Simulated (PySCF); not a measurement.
```xyz
12
charge 0, multiplicity 1
C    -2.3089   -0.4242    0.5146
S    -1.4306    1.0225   -0.1535
C     0.2052    0.3938   -0.0496
N     1.1055    1.0844    0.6799
N     2.3275    0.5989    0.7284
C     2.3986   -0.5057    0.0364
P     0.9174   -1.0251   -0.7594
H    -3.3649   -0.1768    0.5212
H    -2.1241   -1.2868   -0.1188
H    -1.9539   -0.6020    1.5255
H     0.8891    1.9436    1.1678
H     3.3404   -1.0233   -0.0121
```

Geometry: an image of a reaction path computed with GFN2-xTB, not a minimum.

Describe the molecule in this file.

It has 12 atoms: 3 carbon, 5 hydrogen, 2 nitrogen, 1 phosphorus and 1 sulfur (C₃H₅N₂PS). Its SMILES string is `CSc1[nH]ncp1`. Independent rings (smallest set): 1 of 5 members, 1 of them aromatic. Among its groups: thioether. Coordination: 1 C tetrahedral; 1 S bent; 2 C trigonal planar; 1 N trigonal planar; 1 N bent; 1 P bent.

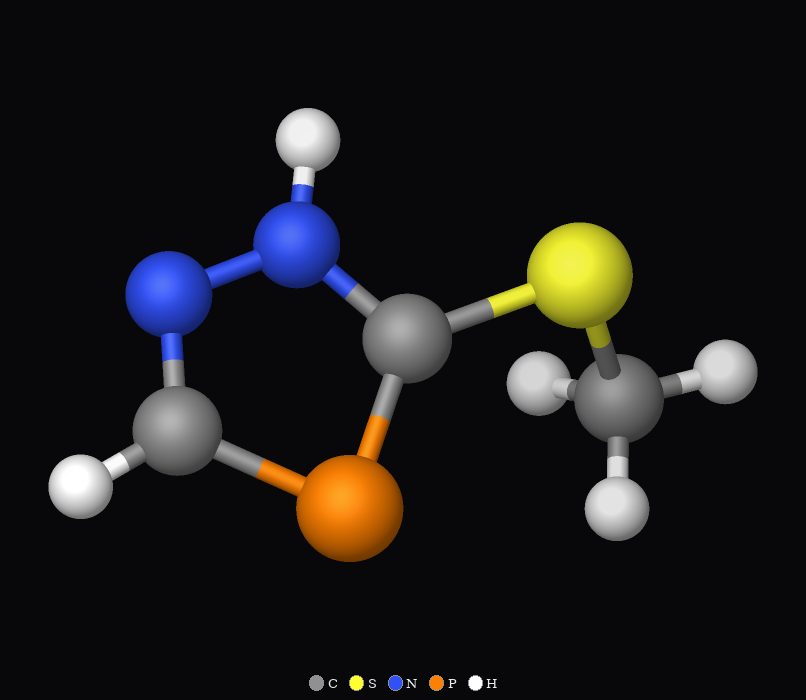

The PBE0/pcSseg-1 NMR shielding run behind this (12 atoms in its input) took 41 s of wall time on one thread (processor not recorded).
